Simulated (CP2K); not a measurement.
# AM1 run of C2H3BClF (SMILES C=CB(F)Cl)

Aim: the vertical ionisation energy of C2H3BClF at AM1, from 2 runs. 

The results are computed with CP2K 2026.2.

2 further runs of the same task are left out: 2 set aside as unsound or not needed.

## Step 1: Starting point

C2H3BClF: 8 atoms, total charge 0, spin state singlet. As SMILES, `C=CB(F)Cl`. The shape is that of a GFN2-xTB optimisation. This is one conformer, not always the lowest.

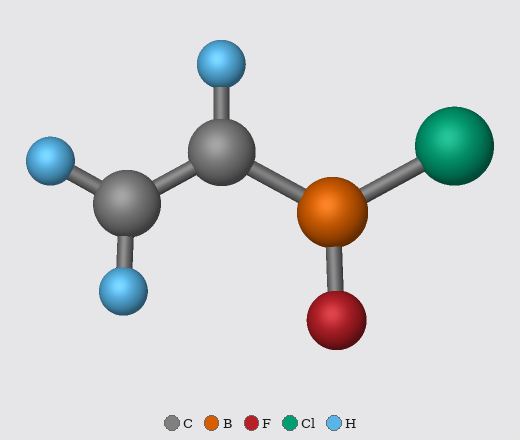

Viewed from a chosen angle; carbon grey, boron orange, fluorine red, chlorine teal, hydrogen blue.

## Step 2: A single-point energy at AM1

The input, run.inp:

```
&GLOBAL
    PROJECT_NAME run
    RUN_TYPE ENERGY
    PRINT_LEVEL MEDIUM
&END GLOBAL

&FORCE_EVAL
    METHOD QUICKSTEP
    &DFT
        CHARGE 0
        MULTIPLICITY 1
        &QS
            METHOD AM1
            EPS_DEFAULT 1.0E-10
            &SE
                &COULOMB
                    CUTOFF [angstrom] 50
                    RC_RANGE [angstrom] 0
                &END COULOMB
                &EXCHANGE
                    CUTOFF [angstrom] 50
                    RC_RANGE [angstrom] 0
                &END EXCHANGE
            &END SE
        &END QS
        &POISSON
            PERIODIC NONE
            POISSON_SOLVER ANALYTIC
        &END POISSON
        &SCF
            SCF_GUESS ATOMIC
            EPS_SCF 1.0E-07
            MAX_SCF 30
            &OT ON
                MINIMIZER CG
                PRECONDITIONER FULL_ALL
            &END OT
            &OUTER_SCF
                EPS_SCF 1.0E-07
                MAX_SCF 5
            &END OUTER_SCF
        &END SCF
        &PRINT
            &MOMENTS
                PERIODIC F
                REFERENCE COM
                MAX_MOMENT 1
            &END MOMENTS
            &MO_CUBES
                NLUMO 5
                NHOMO -1
                WRITE_CUBE F
            &END MO_CUBES
            &HIRSHFELD OFF
            &END HIRSHFELD
        &END PRINT
    &END DFT
    &SUBSYS
        &CELL
            ABC [angstrom] 17.9 19.3 20.3
            PERIODIC NONE
        &END CELL
        &COORD
            C      0.102920    -0.715440     1.103570
            C      0.293410     0.329650     0.298910
            B     -0.279940     0.402650    -1.141950
            F     -1.003200    -0.597410    -1.629690
            Cl    -0.026900     1.742910    -2.181100
            H     -0.468600    -1.570450     0.780590
            H      0.506500    -0.756780     2.102640
            H      0.875810     1.164870     0.667030
        &END COORD
        &TOPOLOGY
            &CENTER_COORDINATES
            &END CENTER_COORDINATES
        &END TOPOLOGY
    &END SUBSYS
&END FORCE_EVAL
```

On the command line:

```bash
$ OMP_NUM_THREADS=1 cp2k.psmp -i run.inp -o run.out
```

Standard output:

```text
CP2K| version string:                                       CP2K version 2026.2
[...]
 GLOBAL| Method name                                                        CP2K
[...]
 GLOBAL| Run type                                                         ENERGY
[...]
                             - Atoms:                                          8
[...]
                             - Spherical basis functions:                     23
[...]
 Number of electrons:                                                         28
[...]
     1 OT CG       0.15E+00    0.0     0.34334968       -39.6391466941 -3.96E+01
[...]
     6 OT CG       0.38E+00    0.0     0.00000006       -45.1248211404 -6.05E-12
  *** SCF run converged in     6 steps ***
  Core-core repulsion energy [eV]:                           1802.45501219591142
  Core Hamiltonian energy [eV]:                             -1992.93181251544888
  Two-electron integral energy [eV]:                        -2074.86405837871416
  Electronic energy [eV]:                                   -3030.36384170480596
  Total energy [eV]:                                        -1227.90882950889454
  Atomic reference energy [eV]:                              1223.58698113843070
  Heat of formation [kcal/mol]:                               -99.66419896566885
[...]
 SE_DIPOLE| Moment [Debye]         -0.39958680       0.70522886      -1.79112106
 SE_DIPOLE| Derivative [a.u.]       0.00000000       0.00000000       0.00000000
 *** WARNING in qs_scf_post_se.F:140 :: Printing of MO cube files not ***
 *** implemented for Semi-Empirical method.                           ***
 ENERGY| Total FORCE_EVAL ( QS ) energy [hartree]            -45.124821140364119
[...]
```

Wall time 1.1 s (1 thread of Intel Xeon 6975P-C (Granite Rapids), shared host); peak memory 0.18 GiB.

## Step 3: The doublet cation

The input, mol.inp:

```
&global
    project_name mol
    run_type ENERGY
    print_level MEDIUM
&end global

&force_eval
    method QS
    &dft
        charge 1
        multiplicity 2
        uks T
        &qs
            method AM1
            eps_default 1.0E-10
            &se
                &coulomb
                    cutoff [angstrom] 50
                    rc_range [angstrom] 0
                &end coulomb
                &exchange
                    cutoff [angstrom] 50
                    rc_range [angstrom] 0
                &end exchange
            &end se
        &end qs
        &poisson
            periodic NONE
            poisson_solver ANALYTIC
        &end poisson
        &scf
            scf_guess ATOMIC
            eps_scf 1.0E-07
            max_scf 30
            &ot
                minimizer DIIS
                preconditioner FULL_ALL
            &end ot
            &outer_scf
                eps_scf 1.0E-07
                max_scf 5
            &end outer_scf
        &end scf
        &print
            &moments
                periodic F
                reference COM
                max_moment 1
            &end moments
            &mo_cubes
                nlumo 3
                nhomo -1
                write_cube F
            &end mo_cubes
            &hirshfeld OFF
            &end hirshfeld
        &end print
    &end dft
    &subsys
        &cell
            abc 17.9 19.3 20.3
            periodic NONE
        &end cell
        &coord
            C      0.102920    -0.715440     1.103570
            C      0.293410     0.329650     0.298910
            B     -0.279940     0.402650    -1.141950
            F     -1.003200    -0.597410    -1.629690
            Cl    -0.026900     1.742910    -2.181100
            H     -0.468600    -1.570450     0.780590
            H      0.506500    -0.756780     2.102640
            H      0.875810     1.164870     0.667030
        &end coord
        &topology
            &center_coordinates
            &end center_coordinates
        &end topology
    &end subsys
&end force_eval
```

On the command line:

```bash
$ OMP_NUM_THREADS=1 cp2k.psmp mol.inp > mol.out
```

Standard output:

```text
CP2K| version string:                                       CP2K version 2026.2
[...]
 GLOBAL| Method name                                                        CP2K
[...]
 GLOBAL| Run type                                                         ENERGY
[...]
                             - Atoms:                                          8
[...]
                             - Spherical basis functions:                     23
[...]
 Number of electrons:                                                         14
[...]
     1 OT DIIS     0.15E+00    0.0     0.18228286       -39.0388244309 -3.90E+01
[...]
    22 OT DIIS     0.15E+00    0.0     0.00000009       -44.7318150471 -1.13E-12
  *** SCF run converged in    22 steps ***
  Core-core repulsion energy [eV]:                           1802.45501219591142
  Core Hamiltonian energy [eV]:                             -1947.25571826953910
  Two-electron integral energy [eV]:                        -2144.82776754934230
  Electronic energy [eV]:                                   -3019.66960204421002
  Total energy [eV]:                                        -1217.21458984829883
  Atomic reference energy [eV]:                              1223.58698113843070
  Heat of formation [kcal/mol]:                               146.95084579255396
[...]
 SE_DIPOLE| Moment [Debye]         -1.99020237       3.07832551      -8.41093045
 SE_DIPOLE| Derivative [a.u.]       0.00000000       0.00000000       0.00000000
 *** WARNING in qs_scf_post_se.F:140 :: Printing of MO cube files not ***
 *** implemented for Semi-Empirical method.                           ***
 ENERGY| Total FORCE_EVAL ( QS ) energy [hartree]            -44.731815047143357
[...]
```

Run time: 1.4 s. Hardware: 1 thread of Intel Xeon 6975P-C (Granite Rapids), shared host; peak memory 0.19 GiB.

## Step 4: Summary of results

Level: AM1.

| quantity | value |
| --- | --- |
| singlet C2H3BClF: total energy | -45.12482 Eh |
| singlet C2H3BClF: dipole moment | 1.97 D |
| singlet C2H3BClF: heat of formation | -99.7 kcal/mol |
| doublet cation: total energy | -44.73182 Eh |
| doublet cation: heat of formation | 147.0 kcal/mol |
| vertical ionisation energy (to the doublet cation) | 10.694 eV |

**Reading.** The vertical ionisation energy comes to 10.69 eV (247 kcal/mol).
